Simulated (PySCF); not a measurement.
## Electronic structure of C2H6O3Si3 (SMILES C#C[SiH]1O[SiH2]O[SiH2]O1) in real space

```xyz
14

O    -1.2654    0.0526   -0.7791
Si   -1.8243   -0.9794    0.4011
O    -0.4955   -1.7170    1.0759
Si    1.1342   -1.6092    0.7654
O     1.3298   -0.5014   -0.4626
Si    0.2648    0.5368   -1.1959
C     0.5478    2.2342   -0.5780
C     0.7336    3.3766   -0.2034
H    -2.5440   -0.2088    1.4471
H    -2.7016   -2.0002   -0.2263
H     1.6481   -2.9264    0.3112
H     1.8383   -1.1384    1.9854
H     0.4321    0.4814   -2.6634
H     0.8953    4.3845    0.1371
```

Geometry: PBE0-D3(BJ)/def2-SVP.

Theory: PBE0/pcSseg-1, SCF density, gas phase, non-relativistic in PySCF.

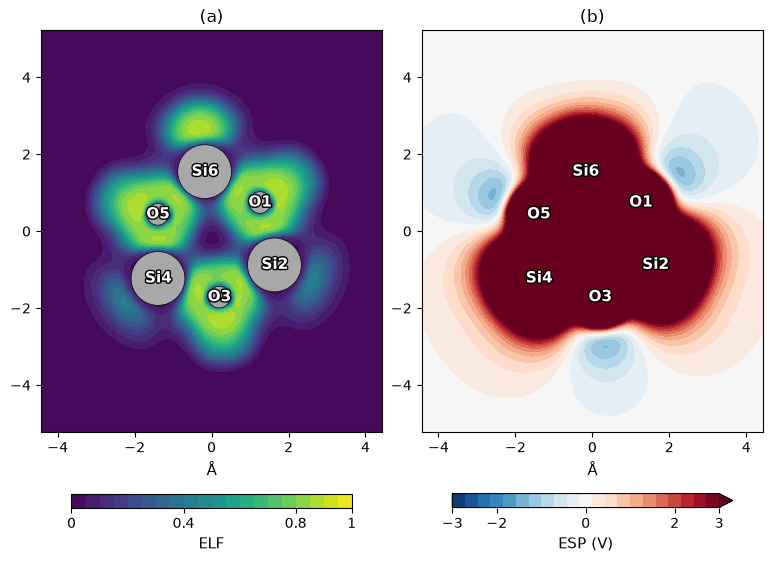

Figure 1. (a) electron localisation function; (b) molecular electrostatic potential on the plane of atoms O3, Si4 and O5. Grey discs cover the atomic cores in the ELF map.

> Describe what can be read from this map.

The section cuts through O and Si sites.
Si–O (1.66 Å): the ELF peaks at about 0.85 between the atoms, as expected for a polar covalent bond.
The ELF also peaks beside O3, O5 and O1, away from the bonds: lone-pair regions.
In this plane, outside the dense part of the molecule, the potential is most negative (−1.3 V) near O1 and O5.

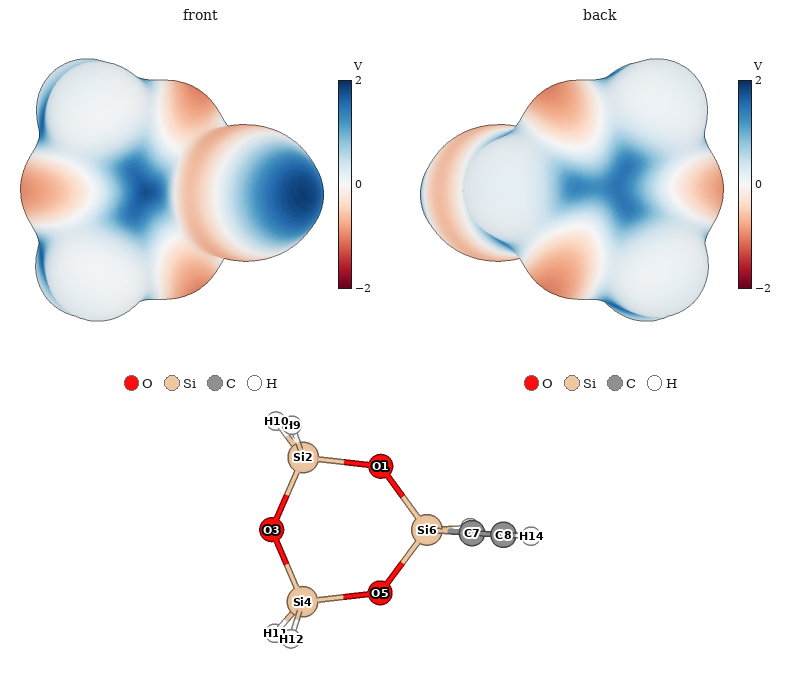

Figure 2. The molecular electrostatic potential painted on the density surface at 0.002 e/bohr³, seen from the front and from behind; the colour scale runs from red (negative) to blue (positive). The bare structure is drawn below in the same view.

> Describe the electrostatic potential map.

The most negative region (about −1.0 V) lies over O1 and O5, the most positive (about +1.8 V) over H14.

Cost: the PBE0/pcSseg-1 NMR shielding run behind this (14 atoms in its input) took 35 s of wall time on one thread of Arm Neoverse V1, with a peak memory of 0.92 GiB. The host was shared with other jobs, which can slow a run.
